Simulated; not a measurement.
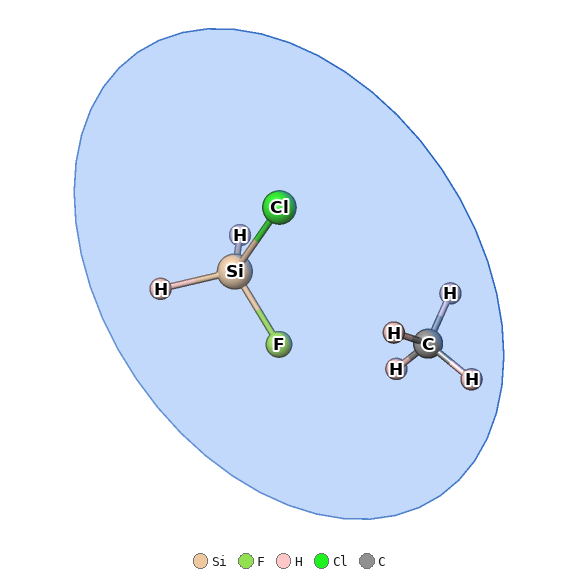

All proper rotation axes (lines) and mirror planes (discs) of the structure are drawn in. Depth is shown by fading: the farther an atom, the more it takes the colour of the background. The computed structure is the end point of a PBE0-D4/def2-TZVP optimisation. No frequency run is at hand to confirm it as a minimum.

Q: Name the symmetry elements and the point group.

A: It has 1 mirror plane. Point group Cs. The group has 2 operations. The geometry is achiral, and symmetry allows a dipole moment.

Run time: the PBE0-D4/def2-TZVP run behind this (10 atoms in its input) took 35 s of wall time on 3 threads of Intel Xeon at 2.3 GHz. The host was shared, and the program was a development build.
